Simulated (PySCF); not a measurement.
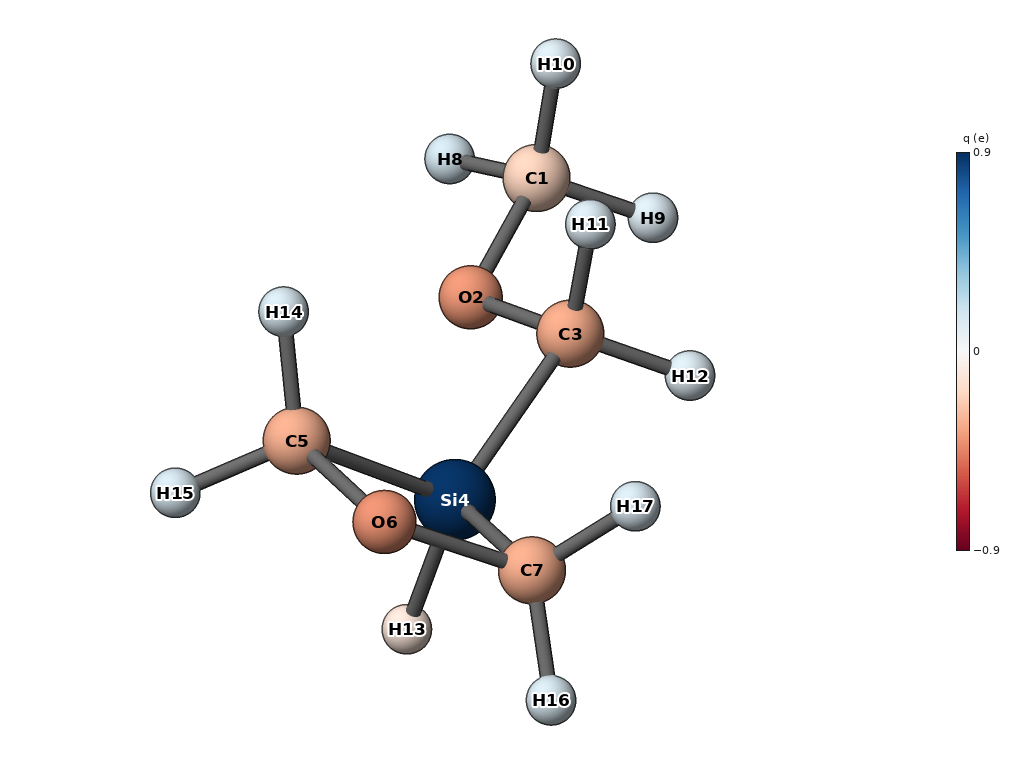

Atoms are coloured by their IAO charges. The geometry was computed by an optimisation with GFN2-xTB. No frequency run is at hand to confirm it as a minimum. Method: PBE0/pcSseg-1, gas phase (PySCF 2.14.0).

Q: Which atom carries the highest charge (most positive or least negative)?

A: Si4 (0.88 e).

Q: And the lowest?

A: O6 (−0.41 e).

Give the IAO charges atom by atom.

```tsv
atom	value (e)
C1	−0.20
O2	−0.39
C3	−0.33
Si4	0.88
C5	−0.32
O6	−0.41
C7	−0.33
H8	0.16
H9	0.12
H10	0.12
H11	0.13
H12	0.13
H13	−0.11
H14	0.14
H15	0.14
H16	0.14
H17	0.14
```

The geometry is semi-empirical. Around Si such bond lengths and angles can be off by a tenth of an ångström or more and by several degrees, and values that hang on the shape move with them.

The PBE0/pcSseg-1 NMR shielding run behind this (17 atoms in its input) took 60 s of wall time on one thread of Intel Xeon at 2.5 GHz, with a peak memory of 0.8 GiB. The host was shared with other jobs.
